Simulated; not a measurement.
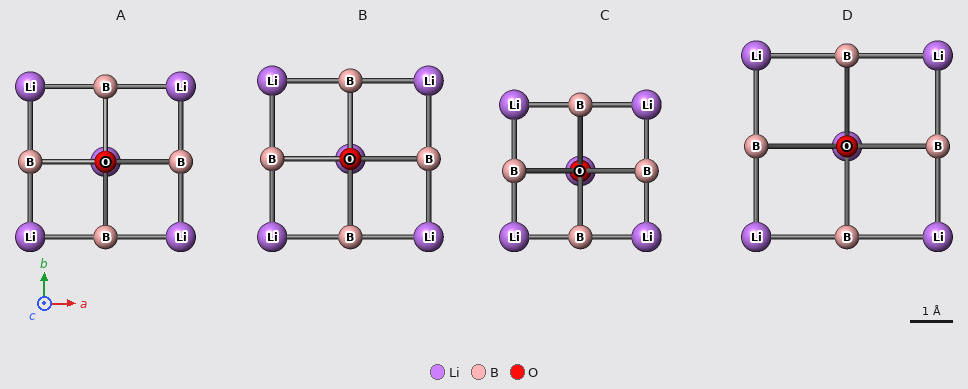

4 geometries from one relaxation of a crystal of LiB$_{4}$O$_{2}$ (built on the Pr2CuO4 type) (coarse preliminary run), in shuffled order. Style: ball-and-stick. Shown: the conventional cell (2 times the calculation's cell), along the c axis. Lengths and directions refer to the drawn axes.

Case: Pr2CuO4 type (I4/mmm, No. 139).

Level of theory: DFT PBE, scalar-relativistic, plane waves, PAW. Set-up: plane-wave cutoff 420 eV; k-point mesh 8 × 8 × 8; occupations gaussian; smearing width 0.1 eV; no spin polarisation; cell and atoms relaxed; force threshold 0.04 eV/Å; at most 70 steps.

**Put them in the order of the run, from the start to the converged end.**

C, A, B, D. They are steps 0, 4, 7, 19, at +1826 meV per atom, +659 meV per atom, +308 meV per atom relative to the last. After 15 accepted moves (19 points after the start) the energy has fallen by 1826 meV per atom. The largest force component goes from 4.4 to 0.0018 eV/Å. The pressure goes from 49.34 to 0.26 GPa. The line search rejected the trial step at point 10 of the run. At 3 points the geometry stayed and the basis and grid were re-selected for the new cell (energy shift of 128 meV per atom at most each time). The largest moves relative to the cell, 0.49 Å, are those of O atoms. B and Li stay in place. Cell: a = b 3.175 → 4.356 Å (+37.2 %), c 9.811 → 6.468 Å (−34.1 %). Volume +24.1 %. Among the contacts that change: Li–O 3.464 → 1.798 Å, B–B 2.453 → 1.617 Å, B–B 2.245 → 3.080 Å, B–Li 1.587 → 2.178 Å. New bonds form, among them: B–B (2.45 → 1.62 Å), Li–O (3.46 → 1.80 Å). The space group stays I4/mmm (No. 139). Cost: 42 s on 1 thread of Intel(R) Xeon(R) 6975P-C (Granite Rapids), with other jobs on the host, peak memory 0.44 GiB.
